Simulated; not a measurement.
**C$_{3}$H$_{5}$F$_{3}$: density, localisation and related maps**

```xyz
11

C    -0.2143   -1.0556    0.7584
C     0.2860   -0.3075   -0.4636
C     0.0255    1.1716   -0.3935
F    -1.2841    1.4489   -0.2985
F     0.4821    1.8009   -1.4860
F     0.6228    1.7392    0.6657
H     0.2744   -0.6991    1.6665
H    -0.0034   -2.1210    0.6581
H    -1.2917   -0.9351    0.8810
H     1.3638   -0.4310   -0.5920
H    -0.1955   -0.6683   -1.3755
```

Geometry: PBE0-D4/def2-TZVP.

These are results of an electronic-structure code, RKS PBE0-D4/def2-TZVPP, not measurements.

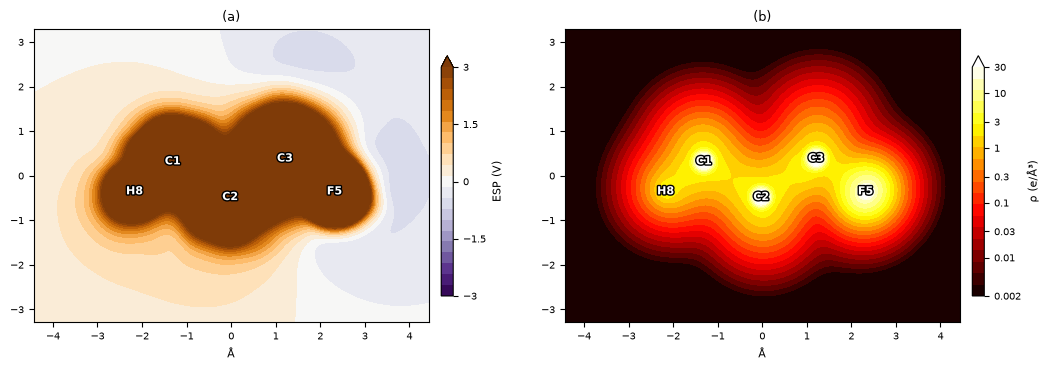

Figure 1. (a) molecular electrostatic potential; (b) total electron density on the plane of atoms C2, C3 and F5.

Read the bonding off the picture.

The section cuts through C, F and H sites.
C–F (1.34 Å): ρ is about 2.4 e/Å³ halfway.
C–C (1.50 Å): ρ at the midpoint is about 1.8 e/Å³.
C–H (1.09 Å): the density is about 2 e/Å³ at the midpoint.
In this plane, outside the dense part of the molecule, the potential is most negative (−0.7 V) near F5.

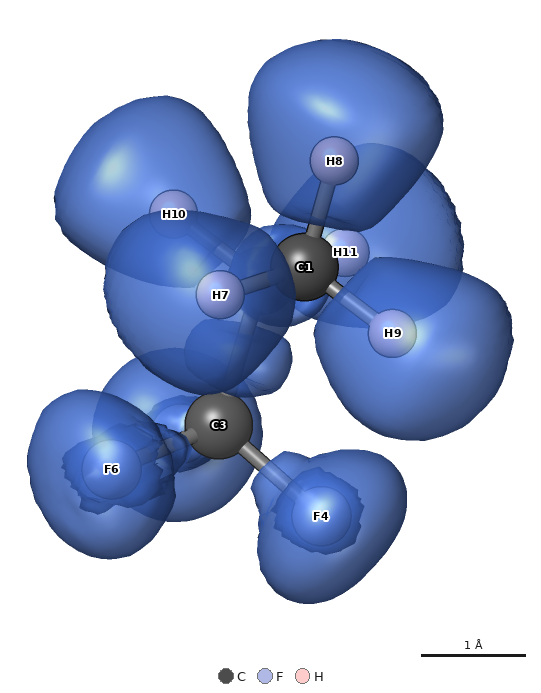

Figure 2. Isosurface of the electron localisation function at 0.75 (blue), seen at an oblique angle. Core shells and regions of very low density are left out.

Describe the localisation domains.

The ELF exceeds this value in two regions between bonded C–C atoms (shared pairs), five regions around hydrogen nuclei and three regions on F in which the atom's valence shell and bonds are merged.


C–F (1.34 Å): the ELF peaks at about 0.80 between the atoms; a polar covalent bond. C–C (1.50 Å): the ELF peaks at about 1 between the atoms; a covalent bond.

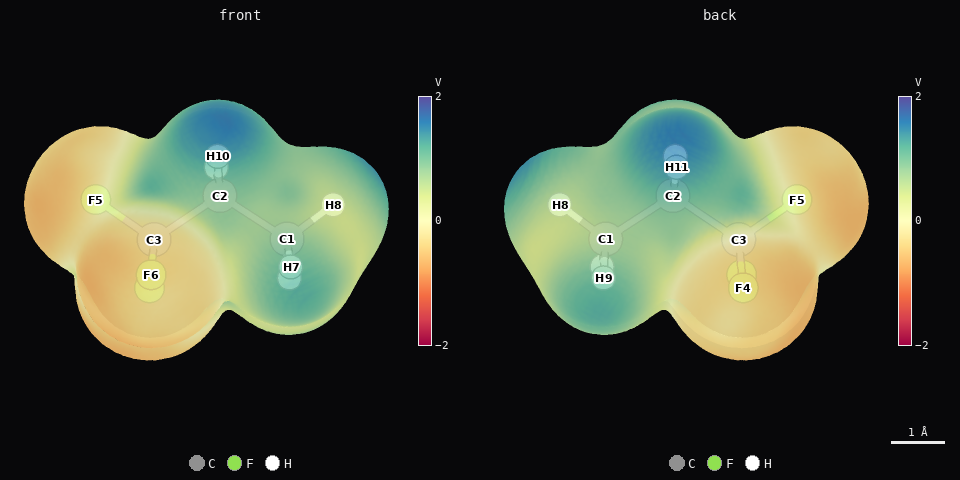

Figure 3. The molecular electrostatic potential painted on the density surface at 0.004 e/bohr³, seen from the front and from behind; red is negative and blue positive.

Describe the electrostatic potential map.

The most negative region (about −0.6 V, or −14 kcal/mol for a unit charge) lies over F4, F5 and F6, the most positive (about +1.6 V, or +37 kcal/mol for a unit charge) over H10 and H11.

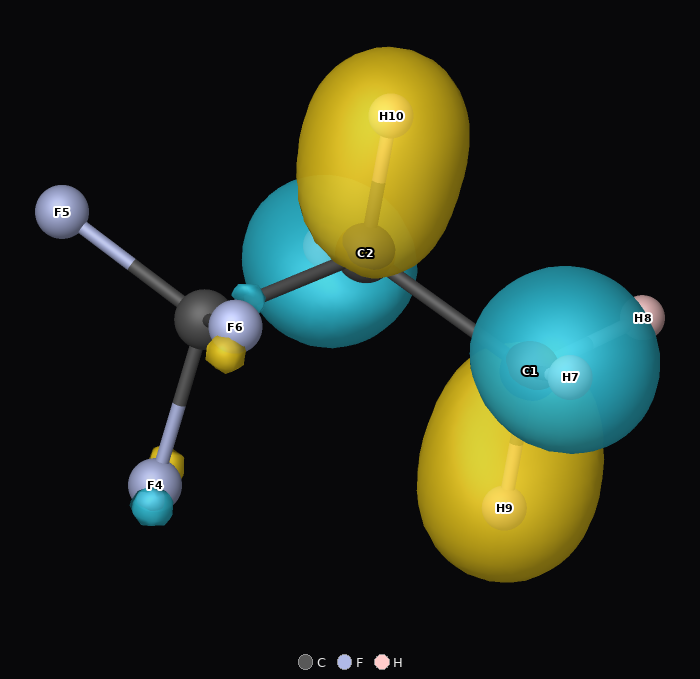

Figure 4. The HOMO−1 at ±0.2 Å⁻³ᐟ² (yellow and cyan are the two phases), seen at a tilt.

What is the character of this orbital?

Its weight (Hirshfeld) is mainly on C1 (about 25 %), C2 (about 20 %), H7 (about 15 %), H9 (about 15 %), H10 (about 10 %) and H11 (about 10 %). Its energy is −10.39 eV.

The PBE0-D4/def2-TZVPP single point behind this (11 atoms in its input) took 3.8 s on 2 threads of AMD EPYC 7R13. Command: `dft run in.yaml --threads 2 --pin off --events-out ev --progress --plain --max-ram 22528MiB --backend cpu`. The host was shared, so the time is rough. The program was a development build.
